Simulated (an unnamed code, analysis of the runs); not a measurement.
# Conductance against length: trans-(CH=CH)1 chain with amine ends, between Au (111) faces with adatoms, and longer members, part 6 of 6

How fast does the conductance fall as the molecule grows?

unnamed code; DFT PBE, plane waves, PAW; relaxation of a junction, electrodes held but for their tips (the session's first sound run).

So far, conductance of the junction (G₀): step 3 (the open system, 84 atoms, molecule oligoene 1, amine ends …) 0.0415; step 6 (88 atoms, molecule oligoene 2, amine ends, units 2) 0.0511; step 9 (92 atoms, molecule oligoene 3, amine ends, units 3) 0.0490; step 12 (96 atoms, molecule oligoene 4, amine ends, units 4) 0.0560.

## Step 14: Conductance and thermopower from T(E), 96 atoms (continued)

T(E) held rigid; rough near sharp steps of T(E). Table of conductance at 300 K by shift of the leads' level:

| shift of the leads' level (eV) | conductance at 300 K (G₀) |
| --- | --- |
| -0.350 | 0.198 |
| -0.300 | 0.151 |
| -0.250 | 0.121 |
| -0.200 | 0.0998 |
| -0.150 | 0.0843 |
| -0.100 | 0.0724 |
| -0.050 | 0.0632 |
| 0.000 | 0.0560 |
| 0.050 | 0.0505 |
| 0.100 | 0.0466 |
| 0.150 | 0.0440 |
| 0.200 | 0.0404 |
| 0.250 | 0.0311 |
| 0.300 | 0.0233 |
| 0.350 | 0.0201 |

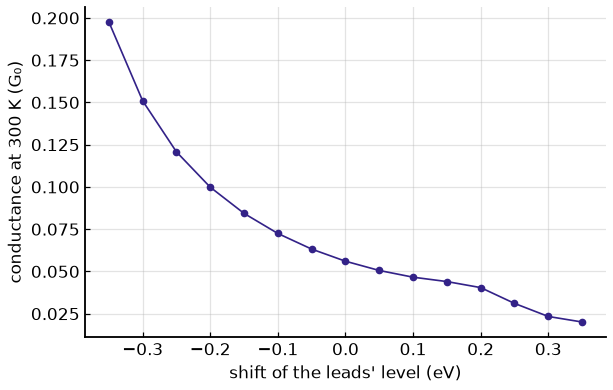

Conductance at 300 K against shift of the leads' level.

The thermopower is 16.6 μV/K. The Lorenz ratio is 1.03, where the Wiedemann-Franz law gives 1. These values rest on a semilocal level alignment and on the mesh across the current. Moving the level by up to 0.1 eV either way gives 11 to 21 μV/K.

## Step 15: Fit

This step: exponential fit of the conductance against length (analysis of the runs above).

A straight line through the logarithm tests for exponential decay.

The conductance at 300 K, interpolated from T(E) by repeat units:

| repeat units (unit) | conductance at 300 K, interpolated from T(E) (G₀) |
| --- | --- |
| 1.00 | 0.0415 |
| 2.00 | 0.0512 |
| 3.00 | 0.0491 |
| 4.00 | 0.0560 |

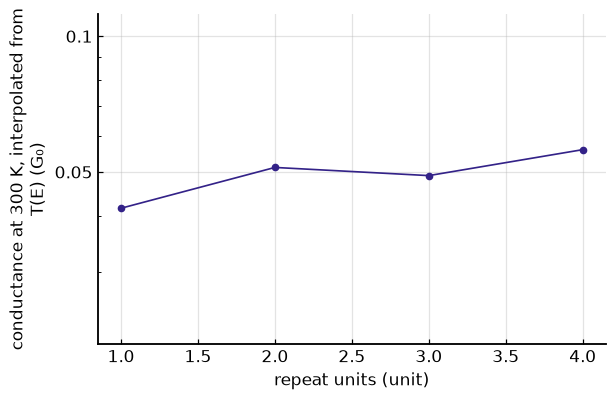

Conductance at 300 K, interpolated from T(E), plotted against repeat units.

Least-squares line through the logarithm of the conductance at 300 K, interpolated from T(E) (ln values against repeat units). The fit:

| slope | intercept | r.m.s. residual | points |
| --- | --- | --- | --- |
| 0.08555 | -3.227 | 0.05108 | 4 |

By hand, from the ends of the series: β = ln(0.0415 / 0.0560) / (4 − 1) = -0.10 a unit.

## Step 16: The decay a length

The same fit against the distance of the apex atoms as built gives a decay per Å, which compares across series.

Table of conductance at 300 K, interpolated from T(E) by distance of the apex atoms as built:

| distance of the apex atoms as built (Å) | conductance at 300 K, interpolated from T(E) (G₀) |
| --- | --- |
| 6.52 | 0.0415 |
| 8.48 | 0.0512 |
| 10.66 | 0.0491 |
| 12.94 | 0.0560 |

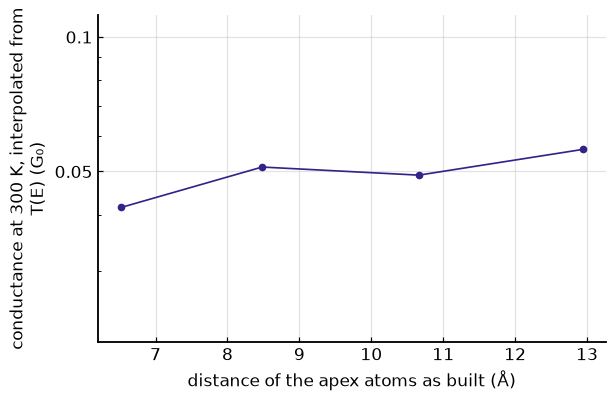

Conductance at 300 K, interpolated from T(E) against distance of the apex atoms as built.

Least-squares line through the logarithm of the conductance at 300 K, interpolated from T(E) (ln values against distance of the apex atoms as built). The fit:

| slope | intercept | r.m.s. residual | points |
| --- | --- | --- | --- |
| 0.03949 | -3.394 | 0.0528 | 4 |

The line has a slope of 0.0395 per Å in ln G, and the 4 points scatter about it by 0.053.

## Step 17: Thermopower against length

This step: linear fit of the thermopower against length (analysis of the runs above).

In tunnelling off resonance the thermopower changes about linearly with length; a straight line tests that.

Thermopower at 300 K against repeat units:

| repeat units (unit) | thermopower at 300 K (μV/K) |
| --- | --- |
| 1.00 | 1.83 |
| 2.00 | 5.36 |
| 3.00 | 10.7 |
| 4.00 | 16.6 |

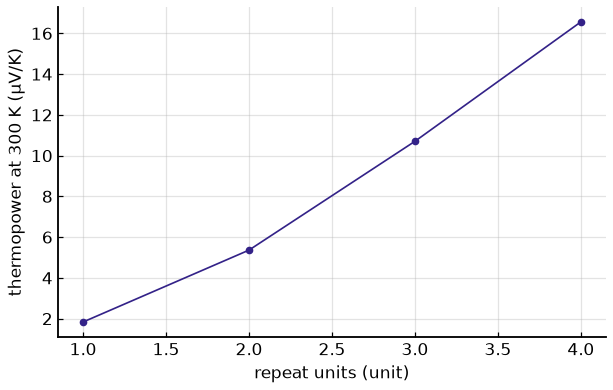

Thermopower at 300 K against repeat units.

Least-squares line through the thermopower at 300 K (values against repeat units). The fit:

| slope | intercept | r.m.s. residual | points |
| --- | --- | --- | --- |
| 4.95 | -3.764 | 0.6 | 4 |

The line has a slope of 4.95 μV/K a repeat unit, and the 4 points scatter about it by 0.60 μV/K.

## Step 18: Summary of results

| Quantity | Value |
| --- | --- |
| conductance, trans-(CH=CH)1 chain with amine ends | 0.0415 G₀ (one error term of 50 %, so a rough value at best) |
| thermopower, trans-(CH=CH)1 chain with amine ends | 1.83 μV/K (rough, as the conductance is) |
| conductance, trans-(CH=CH)2 chain with amine ends | 0.0511 G₀ |
| thermopower, trans-(CH=CH)2 chain with amine ends | 5.36 μV/K |
| conductance, trans-(CH=CH)3 chain with amine ends | 0.0490 G₀ |
| thermopower, trans-(CH=CH)3 chain with amine ends | 10.7 μV/K |
| conductance, trans-(CH=CH)4 chain with amine ends | 0.0560 G₀ |
| thermopower, trans-(CH=CH)4 chain with amine ends | 16.6 μV/K |
| decay constant a repeat unit | -0.09 |
| decay constant a length | -0.039 per Å |

What this shows: The fitted decay constant is -0.086 a repeat unit, or -0.039 per Å. The conductance changes little with length though it is well under one channel: a longer conjugated bridge brings its frontier level nearer to the Fermi level, which can offset the longer path. Semilocal functionals put a molecule's frontier levels too near the Fermi level, so conductances off resonance usually come out too high. The mesh of 4 × 4 points across the current is coarse: where the lead's channel count steps, T(E) can show bumps that belong to the mesh. Transport is coherent and elastic here: the atoms are frozen, so scattering by vibrations plays no part. The free region is short: held atoms still bear up to 0.6 eV/Å after a relaxation. Spin-orbit coupling is left out, which matters for the bands of heavy atoms. In 4 runs the program finds the step of the lead's Hamiltonian too large, so longer leads may change the transmission. One term of the program's error estimate for a conductance, of a junction or of the perfect wire, reaches 50 % in this session.

Wall times in the study that this comes from, which may hold more runs than are used here (unnamed code, SCF, transmission and DOS, PBE, k-mesh 4×4×1, cutoff 420 eV), all on 1 × NVIDIA GB200 (shared by up to 2 runs) with 16 threads of Arm Neoverse V2, shared host:

| formula | atoms | wall time |
| --- | --- | --- |
| H3Au37CN | 84 | 8.3 min |
| H4Au37C2N | 88 | 3.6 min |
| H5Au37C3N | 92 | 3.2 min |
| H6Au37C4N | 96 | 3.6 min |

[Hosts, paths, dates, database ids (printed as entryN), source tags and the programs' standing remarks are cut or masked in the printed files.]
